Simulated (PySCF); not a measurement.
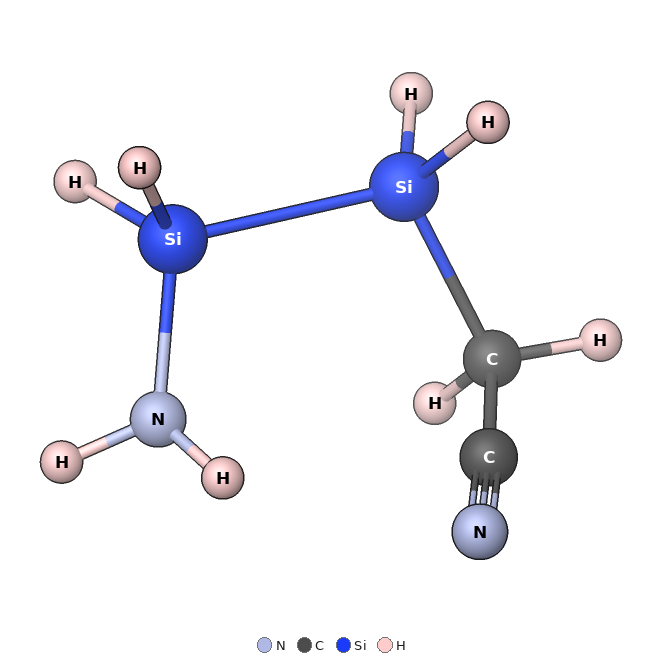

Orthographic view. Depth is shown by fading: the farther an atom, the more it takes the colour of the background. The geometry was computed by an optimisation with PBE0-D3(BJ)/def2-SVP. No frequency run is at hand to confirm it as a minimum.

> Write the InChI string.

InChI=1S/C2H8N2Si2/c3-1-2-5-6-4/h2,4-6H2

Timing: the PBE0-D3(BJ)/def2-SVP geometry optimisation behind this (14 atoms in its input) took 52 s of wall time on one thread of Arm Neoverse V1, with a peak memory of 0.52 GiB. The host was shared with other jobs, which can slow a run.
